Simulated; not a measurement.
# Hg2Pd: one candidate structure

Aim: relax Hg2Pd from this start, CaCl2 type (Pnnm, No. 58), and see where it ends.

Computed with an electronic-structure code (DFT PBE, scalar-relativistic, plane waves, PAW, unless a step's input says otherwise).

## Step 1: The structure to begin with

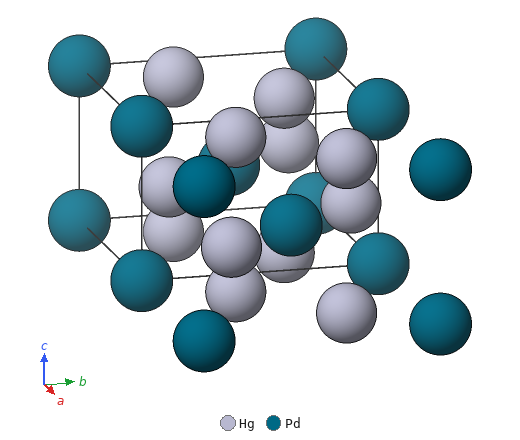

Start, viewed slightly off an axis; mercury light grey, palladium blue. 2×1×1 cells are drawn. Atoms on the faces are drawn again on the opposite ones.

As a file:

```
CELL_PARAMETERS angstrom
5.80424 0.00000 0.00000
0.00000 5.98097 0.00000
0.00000 0.00000 3.90670
ATOMIC_POSITIONS crystal
Hg 0.22500 0.82500 0.50000
Hg 0.72500 0.67500 0.00000
Hg 0.77500 0.17500 0.50000
Hg 0.27500 0.32500 0.00000
Pd 0.50000 0.50000 0.50000
Pd 0.00000 0.00000 0.00000
```

## Step 2: Probe: one point at the start

The input, input.yaml:

```yaml
crystal:
  lattice:
    - [5.8042385776, 0.0, 0.0]
    - [0.0, 5.980970201, 0.0]
    - [0.0, 0.0, 3.9066990426]
  atoms:
    - { symbol: Hg, position: [0.225, 0.825, 0.5] }
    - { symbol: Hg, position: [0.725, 0.675, 0.0] }
    - { symbol: Hg, position: [0.775, 0.175, 0.5] }
    - { symbol: Hg, position: [0.275, 0.325, 0.0] }
    - { symbol: Pd, position: [0.5, 0.5, 0.5] }
    - { symbol: Pd, position: [0.0, 0.0, 0.0] }
basis:
  ecutwfc: 420
kpoints:
  mp_grid: { grid: [4, 4, 6] }
hamiltonian:
  xc: pbe
scf:
  occupations: { method: gaussian, width: 0.1 }
  lower_state_search: "off"
output:
  forces: true
  stress: true
  eigenvalues: true
```

Run with:

```
> dft run input.yaml --threads 1 --pin off --max-ram 2560MiB --backend cpu --events-out ev --progress --plain --runs-dir out
```

What it wrote (excerpt; [...] marks lines left out):

```text
Warning: RAYON_NUM_THREADS=1 ignored (pool sized by the plan → 1); use --threads N
[...]
Pseudopotentials: kind: paw
Pseudopotential: Hg, paw, valence charge 20, recommended cutoff 420 eV (normal), Hg.paw
Pseudopotential: Pd, paw, valence charge 18, recommended cutoff 420 eV (normal), Pd.paw
Functional definition: PBE
[...]
Crystal: 6 atoms, lattice volume = 135.621 Å³
Basis set: ecut = 420 eV, 2629 PW (Γ), exchange–correlation on 80×80×54 points (8 copies of the dense FFT grid, shifted against one another)
Bands: 70, of which v1, the nominal top of the filled ones, is band 58 counted from 1 (57 counted from 0)
Symmetry: 8 space group operations
Space group: Pnnm (ITA 58), of the structure as read, at distance tolerance 5.1e-5 Å
[...]
SCF converged after 6 iterations
Free energy (F): -69197.990173 eV
[...]
E sigma→0 (E₀):  -69197.985365 eV
Entropy (-TS):   -0.009615 eV (-1.602 meV/atom)
Fermi energy:    14.172030 eV
[...]
--- Forces (eV/Å), atoms counted from 1 ---
  atom   1  Hg     0.22521285     0.10241062     0.00000000
  atom   2  Hg     0.22521285    -0.10241062    -0.00000000
  atom   3  Hg    -0.22521285    -0.10241062    -0.00000000
  atom   4  Hg    -0.22521285     0.10241062     0.00000000
  atom   5  Pd     0.00000000     0.00000000     0.00000000
  atom   6  Pd    -0.00000000    -0.00000000     0.00000000
[...]
--- Stress (GPa, compression-positive) ---
       15.857699       0.000000       0.000000
        0.000000      15.955634       0.000000
        0.000000       0.000000      15.905993
  P = ⅓ Tr σ = 15.9064 GPa (159.064 kbar)
--- Band table (eV; the first three rows and the last of 36) ---
[...]
```

It took 16 s on 1 thread of Arm Neoverse V1, shared host; peak memory 0.51 GiB.

Read-out: pressure 15.9 GPa, largest force 0.25 eV/Å, gap on this mesh none (metal). With stress or forces this large, a rough relaxation on a coarse mesh goes ahead of the careful one.

(Part 1 of 4 ends here.)
